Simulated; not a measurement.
System: NaMgI3 (built on the sites of a database entry of CsMgF3), space group R3m.

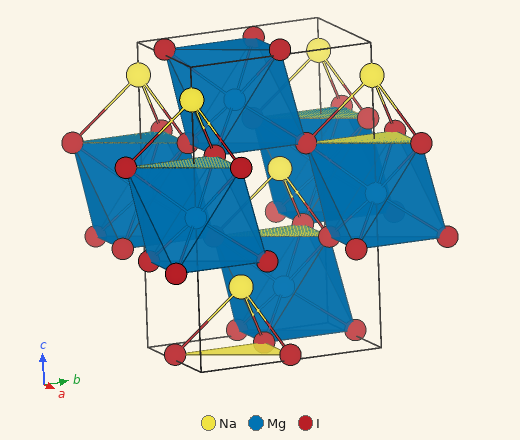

The structure (sodium yellow, magnesium blue, iodine red). Some periodic images of atoms are drawn too.

Symmetry: R3m, No. 160, trigonal system. The conventional cell has a = 8.219 Å, b = 8.219 Å, c = 10.311 Å, α = 90.00°, β = 90.00°, γ = 120.00°. Nearest to Na lie 3 I at 3.18 Å. Nearest to Mg lie 6 I at 2.89 to 2.98 Å. Nearest to I lie 2 Mg at 2.89 to 2.98 Å and 1 Na at 3.18 Å. Farther neighbours and most contacts between anions are not listed.

```xyz
5
Lattice="4.1093 2.3725 3.4372 -4.1093 2.3725 3.4372 0.0000 -4.7450 3.4372" Properties=species:S:1:pos:R:3 pbc="T T T"
Na    0.0000    0.0000    9.2055
Mg    0.0000    0.0000    5.2164
I     0.0000    2.4011    3.6121
I    -2.0795   -1.2006    3.6121
I     2.0795   -1.2006    3.6121
```

Method: DFT r2SCAN, scalar-relativistic, plane waves, PAW. Settings: cutoff 500 eV, 6×6×6 k-mesh, fixed occupations. An optical mode within 15 cm⁻¹ of zero is at the mercy of small errors in the force constants, and even its sign is uncertain. Spin-orbit coupling is left out, which can matter for the heavy elements here. The starting cell was built on a prototype and not taken from a measurement, so the phase need not exist.

**Question.** What does the calculation give for the Born charge (rows field, columns displacement)?

Neutrality makes the Born charges add up to zero. The most electronegative element, I, alone carries negative charge. Symmetry leaves 3 kinds of site among the 5 atoms, and equivalent atoms share their principal values. Mean Born charge (rows field, columns displacement): Na1 1.22, Mg2 2.67, I3 -1.30 e.

Born charge (rows field, columns displacement) (e), principal values of the symmetric part by kind of site:

| atom | atoms with these values | low | middle | high | mean |
| --- | --- | --- | --- | --- | --- |
| Na1 | 1 | 1.16 | 1.25 | 1.25 | 1.22 |
| Mg2 | 1 | 2.65 | 2.65 | 2.70 | 2.67 |
| I3 | 3 | -2.38 | -0.80 | -0.71 | -1.30 |

In full for Mg2:

```
2.65 0.00 0.00
0.00 2.65 0.00
0.00 0.00 2.70
```

Measured cost: 12 min on 8 threads of Arm Neoverse V2, shared host (DFPT phonons, r2SCAN, NaMgI3, 5 atoms, k-mesh 6×6×6, cutoff 500 eV).

[Logs are printed without paths, hosts, clocks, repeated set-up lines and the standing remarks that a program may print on its own settings, such as how far it seeks lower states.]

[Hosts, paths, dates, database ids (printed as entryN), source tags and the programs' standing remarks are cut or masked in the printed files.]
